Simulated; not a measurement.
CH5O3Ta

Input file:

```
basis:
  gaussian:
    orbitals: def2-TZVPD
crystal:
  periodic: [false, false, false]
  atoms:
    - {symbol: C, position_ang: [-0.304690, -1.349691, -0.692443]}
    - {symbol: O, position_ang: [1.542566, -0.035951, 1.369272]}
    - {symbol: O, position_ang: [-1.262388, 0.997657, 1.389218]}
    - {symbol: O, position_ang: [0.839511, 1.713643, -0.950408]}
    - {symbol: Ta, position_ang: [0.242624, 0.456400, 0.352113]}
    - {symbol: H, position_ang: [-0.608794, -2.134663, 0.020225]}
    - {symbol: H, position_ang: [0.550322, -1.740379, -1.269400]}
    - {symbol: H, position_ang: [-1.141345, -1.168636, -1.389090]}
    - {symbol: H, position_ang: [-1.451713, 1.072501, 2.328177]}
    - {symbol: H, position_ang: [1.677008, 2.137918, -1.154563]}
hamiltonian:
  xc: {name: PBE0}
output:
  forces: true
  orbitals: {seedname: orbitals}
```

Command:

```sh
dft run input.yaml --threads 2 --pin off --max-ram 5220MiB --events-out events.jsonl --progress --plain --runs-dir runs
```

Geometry: PBE0-D4/def2-SVP; core potentials replace the inner electrons of Ta.

The calculation used isolated molecule in a Gaussian basis; Kohn-Sham density functional theory, functional PBE0.

Q: Predict the electron density and electron localisation function between the atoms.

A: Ta–O (1.72 Å): the density is about 1.7 e/Å³ at the midpoint; the ELF peaks at about 0.80 in the valence shell of O, 0.5 Å from its nucleus, and drops to about 0.35 between the two atoms.
C–Ta (2.16 Å): ρ at the midpoint is about 0.81 e/Å³; the ELF peaks at about 0.95 in the valence shell of C, 0.7 Å from its nucleus, and is about 0.50 at the midpoint.
C–H (1.10 Å): the density is about 1.9 e/Å³ at the midpoint; the ELF climbs to about 1 towards the hydrogen, as it does in any bond to H; an ordinary covalent bond to hydrogen.

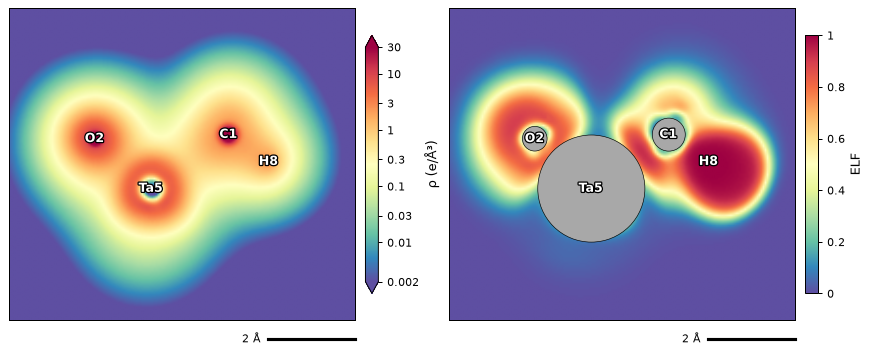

Computed electron density and electron localisation function on the plane of atoms Ta5, C1 and H8, in this order. Grey discs cover the atomic cores in the ELF map. 

The run behind this (10 atoms in its input) needed 8.4 s of wall time on 2 threads of Arm Neoverse V2. The host was shared, and the program was a development build.
